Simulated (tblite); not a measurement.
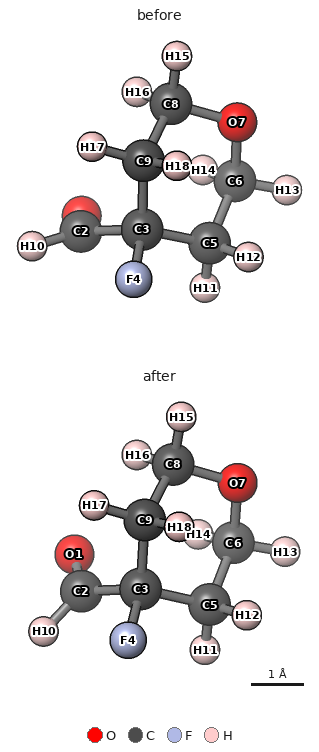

The structure of C$_{6}$H$_{9}$FO$_{2}$ before (top) and after (bottom) a relaxation, at one scale.

A ball-and-stick model, seen at a tilt.

The calculation used GFN2-xTB geometry optimisation, gas phase (tblite). 

Question: Summarise the run.

Answer: The largest move after the best rigid fit is that of H10, 0.58 Å. Largest moves by element: H 0.58 Å, O 0.50 Å, F 0.11 Å, C 0.06 Å. Near-neighbour distances that change, for instance: O1–C2 1.238 → 1.198 Å, O7–C8 1.427 → 1.407 Å, C6–O7 1.424 → 1.407 Å, C3–F4 1.378 → 1.394 Å. Among the angles between lasting bonds that change: C9–C8–H16 113.0° → 109.7°, C3–C2–H10 115.6° → 112.4°, C2–C3–C9 109.2° → 112.0°. Groups turn about C2–C3 by about 35°. Over 73 geometry steps the energy falls by 0.169 eV.
